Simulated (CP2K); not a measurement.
# C2H9NPSi (SMILES C[N]C[SiH2]P): AM1

What is the vertical ionisation energy of C2H9NPSi at AM1? 

The calculation is run with CP2K 2026.2.

## 1. The system as given

C2H9NPSi: 14 atoms, total charge 0, spin state doublet. As SMILES, `C[N]C[SiH2]P`. The coordinates come from a GFN2-xTB relaxation. This is one conformer, not always the lowest.

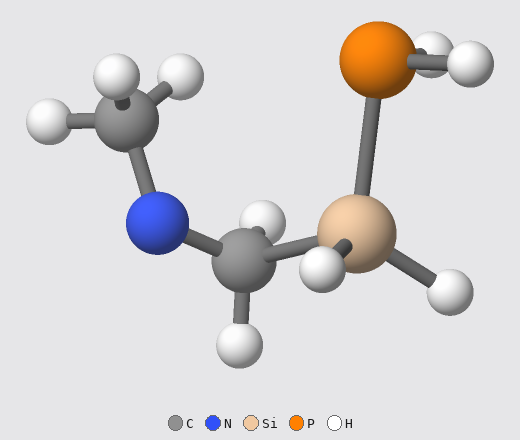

Viewed from a chosen angle; carbon grey, nitrogen blue, silicon light orange, phosphorus orange, hydrogen white.

## 2. Energy and forces at AM1

Input file qs.inp:

```
&FORCE_EVAL
  METHOD QUICKSTEP
  &DFT
    MULTIPLICITY 2
    SPIN_POLARIZED T
    &QS
      METHOD AM1
      EPS_DEFAULT 1.0E-10
      &SE
        &COULOMB
          CUTOFF [angstrom] 50
          RC_RANGE [angstrom] 0
        &END COULOMB
        &EXCHANGE
          CUTOFF [angstrom] 50
          RC_RANGE [angstrom] 0
        &END EXCHANGE
      &END SE
    &END QS
    # cluster boundary conditions
    &POISSON
      PERIODIC NONE
      POISSON_SOLVER ANALYTIC
    &END POISSON
    &SCF
      SCF_GUESS ATOMIC
      EPS_SCF 1.0E-07
      MAX_SCF 50
      &OT
        MINIMIZER DIIS
        PRECONDITIONER FULL_ALL
      &END OT
      &OUTER_SCF
        EPS_SCF 1.0E-07
        MAX_SCF 10
      &END OUTER_SCF
    &END SCF
    # extra output
    &PRINT
      &MOMENTS
        PERIODIC F
        REFERENCE COM
        MAX_MOMENT 1
      &END MOMENTS
      &MO_CUBES
        NLUMO 1
        NHOMO -1
        WRITE_CUBE F
      &END MO_CUBES
      &HIRSHFELD OFF
      &END HIRSHFELD
    &END PRINT
  &END DFT
  &SUBSYS
    &CELL
      ABC 13.1 12 12.6
      PERIODIC NONE
    &END CELL
    &COORD
      UNIT bohr
      C     -1.8324107     1.6865995     2.8036922
      N     -2.6314436    -0.4102973     1.3613398
      C     -2.2010585    -0.3274328    -1.2017146
      Si     1.0102854    -2.1226916    -1.5515785
      P      3.9579369     0.4120926     0.1210181
      H     -0.7602179     3.1089207     1.7225421
      H     -0.6908083     1.0282567     4.3971659
      H     -3.5033633     2.6084079     3.6170114
      H     -3.6038967    -1.4459428    -2.2107528
      H     -2.0319658     1.5685105    -2.0404885
      H      1.4079216    -2.7195616    -4.2424729
      H      0.8464461    -4.4459776    -0.0726222
      H      4.0629868     2.0544347    -1.9226641
      H      5.9696070    -0.9952999    -0.7804569
    &END COORD
    &TOPOLOGY
      &CENTER_COORDINATES
      &END CENTER_COORDINATES
    &END TOPOLOGY
  &END SUBSYS
  &PRINT
    &FORCES ON
    &END FORCES
  &END PRINT
&END FORCE_EVAL

&GLOBAL
  PROJECT_NAME qs
  RUN_TYPE ENERGY_FORCE
  PRINT_LEVEL MEDIUM
&END GLOBAL
```

Started as:

```sh
OMP_NUM_THREADS=1 cp2k.psmp -i qs.inp > qs.out 2>&1
```

The log of the run:

```text
CP2K| version string:                                       CP2K version 2026.2
 CP2K| Input file name                                                    qs.inp

 GLOBAL| Basis set file name                                           BASIS_SET
 GLOBAL| Potential file name                                           POTENTIAL
 GLOBAL| Coordinate file name                                      __STD_INPUT__
 GLOBAL| Method name                                                        CP2K
 GLOBAL| Project name                                                         qs
 GLOBAL| Run type                                                   ENERGY_FORCE
 GLOBAL| FFT library                                                       FFTW3
 GLOBAL| Diagonalization library                                       ScaLAPACK
 GLOBAL| Global print level                                               MEDIUM
 GLOBAL| Total number of message passing processes                             1
 GLOBAL| Number of threads for this process                                    1
 GLOBAL| CPU model name                          AMD EPYC 7R43 64-Core Processor

 CELL| Volume [angstrom^3]:                                          1980.720000
 CELL| Vector a [angstrom]:      13.100     0.000     0.000   |a| =    13.100000
 CELL| Vector b [angstrom]:       0.000    12.000     0.000   |b| =    12.000000
 CELL| Vector c [angstrom]:       0.000     0.000    12.600   |c| =    12.600000
 CELL| Angle (b,c), alpha [degree]:                                    90.000000
 CELL| Angle (a,c), beta  [degree]:                                    90.000000
 CELL| Angle (a,b), gamma [degree]:                                    90.000000
 CELL| Numerically orthorhombic:                                             YES
 CELL| Periodicity                                                          NONE

 GENERATE|  Preliminary Number of Bonds generated:                             0
 GENERATE|  Achieved consistency in connectivity generation.

                                   2008 - 2015

 SEMIEMPIRICAL|                             Coulomb Integral cutoff/taper values
 SEMIEMPIRICAL| Cutoff [a.u.]                                             94.486
 SEMIEMPIRICAL| Taper  [a.u.]                                             94.486
 SEMIEMPIRICAL| Range  [a.u.]                                              0.000

 SEMIEMPIRICAL|                            Exchange Integral cutoff/taper values
 SEMIEMPIRICAL| Cutoff [a.u.]                                             94.486
 SEMIEMPIRICAL| Taper  [a.u.]                                             94.486
 SEMIEMPIRICAL| Range  [a.u.]                                              0.000

 ATOMIC KIND INFORMATION

  1. Atomic kind: C                                     Number of atoms:       2

     Orbital Basis Set                                             Carbon_STO-6G

       Number of orbital shell sets:                                           2
       Number of orbital shells:                                               2
       Number of primitive Cartesian functions:                               12
       Number of Cartesian basis functions:                                    4
       Number of spherical basis functions:                                    4
       Norm type:                                                              2

     AE Potential information for                                         Carbon
       Gaussian exponent of the core charge distribution:               3.373250
       Electronic configuration (s p d ...):                       2   2   0   0

  2. Atomic kind: N                                     Number of atoms:       1

     Orbital Basis Set                                           Nitrogen_STO-6G

       Number of orbital shell sets:                                           2
       Number of orbital shells:                                               2
       Number of primitive Cartesian functions:                               12
       Number of Cartesian basis functions:                                    4
       Number of spherical basis functions:                                    4
       Norm type:                                                              2

     AE Potential information for                                       Nitrogen
       Gaussian exponent of the core charge distribution:               3.555556
       Electronic configuration (s p d ...):                       2   3   0   0

  3. Atomic kind: Si                                    Number of atoms:       1

     Orbital Basis Set                                            Silicon_STO-6G

       Number of orbital shell sets:                                           2
       Number of orbital shells:                                               2
       Number of primitive Cartesian functions:                               12
       Number of Cartesian basis functions:                                    4
       Number of spherical basis functions:                                    4
       Norm type:                                                              2

     AE Potential information for                                        Silicon
       Gaussian exponent of the core charge distribution:               1.623245
       Electronic configuration (s p d ...):                       2   2   0   0

  4. Atomic kind: P                                     Number of atoms:       1

     Orbital Basis Set                                         Phosphorus_STO-6G

[... 110 lines left out ...]
  eps_taylor     :   0.10000E-15                  max_taylor     :             4
  ----------------------------------- OT ---------------------------------------

  Step     Update method      Time    Convergence         Total energy    Change
  ------------------------------------------------------------------------------
     1 OT DIIS     0.15E+00    0.1     0.14664420       -23.5944722790 -2.36E+01
     2 OT DIIS     0.15E+00    0.0     0.13159294       -26.3924913397 -2.80E+00
     3 OT DIIS     0.15E+00    0.0     0.09916119       -27.7456942411 -1.35E+00
[... 46 lines of this table left out ...]
    50 OT DIIS     0.15E+00    0.0     0.00003775       -29.2679128056 -5.69E-07

  Leaving inner SCF loop after reaching    50 steps.

  Core-core repulsion energy [eV]:                           2247.57980581820311
  Core Hamiltonian energy [eV]:                             -1209.25222200599706
  Two-electron integral energy [eV]:                        -3669.49598768865735
  Electronic energy [eV]:                                   -3044.00021585032573

  Total energy [eV]:                                         -796.42041003212250

  Atomic reference energy [eV]:                               798.07834466798511
  Heat of formation [kcal/mol]:                                38.23288400165656

  outer SCF iter =    1 RMS gradient =   0.38E-04 energy =        -29.2679128056

  ----------------------------------- OT ---------------------------------------
  Minimizer      : DIIS                : direct inversion
                                         in the iterative subspace
                                         using   7 DIIS vectors
                                         safer DIIS on
  Preconditioner : FULL_ALL            : diagonalization, state selective
  Precond_solver : DEFAULT
  stepsize       :    0.15000000                  energy_gap     :    0.08000000
  eps_taylor     :   0.10000E-15                  max_taylor     :             4
  ----------------------------------- OT ---------------------------------------

  Step     Update method      Time    Convergence         Total energy    Change
  ------------------------------------------------------------------------------
     1 OT DIIS     0.15E+00    0.1     0.00008213       -29.2679133864 -5.81E-07
     2 OT DIIS     0.15E+00    0.0     0.00006718       -29.2679142123 -8.26E-07
     3 OT DIIS     0.15E+00    0.0     0.00002200       -29.2679159152 -1.70E-06
[... 7 lines of this table left out ...]
    11 OT DIIS     0.15E+00    0.0     0.00000004       -29.2679163618 -8.63E-12

  *** SCF run converged in    11 steps ***

  Core-core repulsion energy [eV]:                           2247.57980581820311
  Core Hamiltonian energy [eV]:                             -1209.24664635779527
  Two-electron integral energy [eV]:                        -3669.50733252323153
  Electronic energy [eV]:                                   -3044.00031261941103

  Total energy [eV]:                                         -796.42050680120781

  Atomic reference energy [eV]:                               798.07834466798511
  Heat of formation [kcal/mol]:                                38.23065245335823

  outer SCF iter =    2 RMS gradient =   0.41E-07 energy =        -29.2679163618
  outer SCF loop converged in   2 iterations or   61 steps

 POPULATION ANALYSIS

 # Atom  Element  Kind  Atomic population (alpha,beta)   Net charge  Spin moment
      1     C        1           2.051782     2.123825    -0.175607    -0.072042
      3     C        1           2.112428     2.229691    -0.342119    -0.117263
      2     N        2           3.029800     2.145211    -0.175011     0.884589
[... 10 lines of this table left out ...]
     14     H        5           0.450756     0.448491     0.100752     0.002265
 # Total charge and spin        16.000000    15.000000     0.000000

 SE_DIPOLE| Dipole type                                             non-periodic
 SE_DIPOLE| Moment [a.u.]          -0.35214013      -0.05346663       1.34655549
 SE_DIPOLE| Moment [Debye]         -0.89505084      -0.13589861       3.42260234
 SE_DIPOLE| Derivative [a.u.]       0.00000000       0.00000000       0.00000000

 *** WARNING in qs_scf_post_se.F:140 :: Printing of MO cube files not ***
 *** implemented for Semi-Empirical method.                           ***

 ENERGY| Total FORCE_EVAL ( QS ) energy [hartree]            -29.267916361752540

 FORCES| Atomic forces [hartree/bohr]
 FORCES|   Atom     x               y               z               |f|
 FORCES|      1 -8.90125897E-03 -8.86758990E-04 -5.86502130E-03   1.06965989E-02
 FORCES|      2 -1.71229649E-02 -6.26553651E-03  2.56755924E-02   3.14910927E-02
 FORCES|      3  2.43183792E-02 -9.18638831E-03 -1.14678148E-02   2.84127449E-02
[... 11 lines of this table left out ...]
 FORCES| Sum    -8.04911693E-16 -5.48172618E-16 -5.68989300E-16
 FORCES| Total atomic force                                       1.12788513E-15

 MEMORY| Estimated peak process memory [MiB]                                 188

 -------------------------------------------------------------------------------
 ----                             MULTIGRID INFO                            ----
 -------------------------------------------------------------------------------
 total grid count     :          2970              cutoff [a.u.]            1.00

 -------------------------------------------------------------------------------
 -                                                                             -
 -                                T I M I N G                                  -
 -                                                                             -
 -------------------------------------------------------------------------------
 SUBROUTINE                       CALLS  ASD         SELF TIME        TOTAL TIME
                                MAXIMUM       AVERAGE  MAXIMUM  AVERAGE  MAXIMUM
 CP2K                                 1  1.0    0.009    0.009    1.791    1.791
 qs_forces                            1  2.0    0.000    0.000    1.767    1.767
 qs_energies                          1  3.0    0.000    0.000    1.753    1.753
 scf_env_do_scf                       1  4.0    0.000    0.000    1.741    1.741
 scf_env_do_scf_inner_loop           61  5.0    0.005    0.005    1.691    1.691
 qs_scf_new_mos                      61  6.0    0.001    0.001    1.550    1.550
 qs_scf_loop_do_ot                   61  7.0    0.001    0.001    1.549    1.549
 ot_scf_mini                         61  8.0    0.002    0.002    1.480    1.480
 dbcsr_multiply_generic            2598 11.3    0.073    0.073    1.316    1.316
 ot_mini                             61  9.0    0.001    0.001    1.009    1.009
 qs_ot_get_derivative               122 10.0    0.001    0.001    0.765    0.765
 make_m2s                          5196 12.3    0.037    0.037    0.610    0.610
 qs_ot_get_derivative_diag           98 11.0    0.002    0.002    0.502    0.502
 make_images                       5196 13.3    0.105    0.105    0.367    0.367
 qs_ot_get_p                        126  8.9    0.001    0.001    0.347    0.347
 -------------------------------------------------------------------------------

 -------------------------------------------------------------------------------
```

Wall time 3.3 s (1 thread of AMD EPYC 7R43 (Zen 3), shared host); peak memory 0.18 GiB.

(Part 1 of 2 ends here.)
